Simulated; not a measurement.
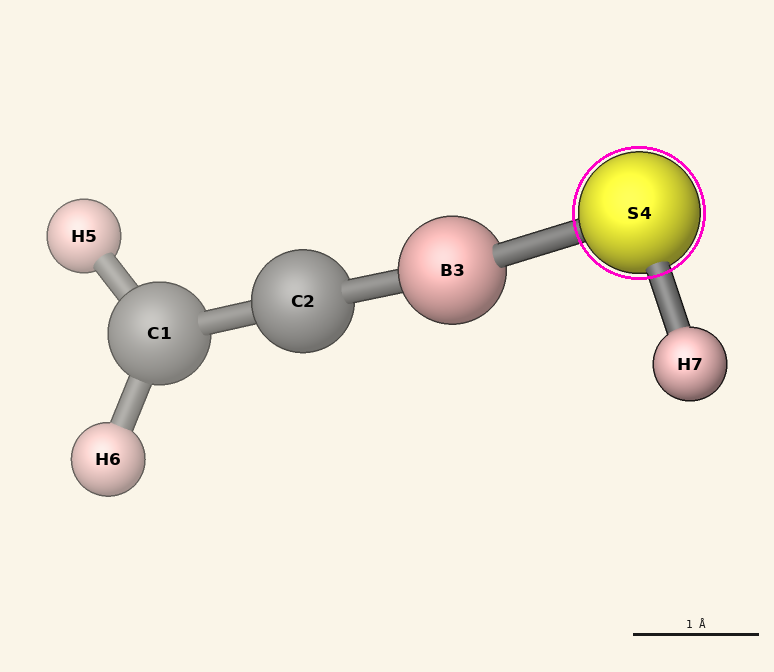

Orthographic view. Depth is shown by fading: the farther an atom, the more it takes the colour of the background. Computed geometry: PBE0-D4/def2-TZVP optimisation. No frequency run is at hand to confirm it as a minimum.

Question: Which atoms are bonded to the circled atom?

Answer: The circled atom is S4; it is bonded to B3, H7.

Question: Which two atoms are farthest apart in space?

Answer: H5 and H7, 5.70 Å.

Question: What is the shortest path along bonds from the circled atom to H6?

Answer: S4–B3–C2–C1–H6, 4 bonds; through space the two are 5.08 Å apart.

The PBE0-D4/def2-TZVP run behind this (7 atoms in its input) needed 25 s on 2 threads of AMD EPYC 7R43. The host was shared with other jobs. The program was a development build.
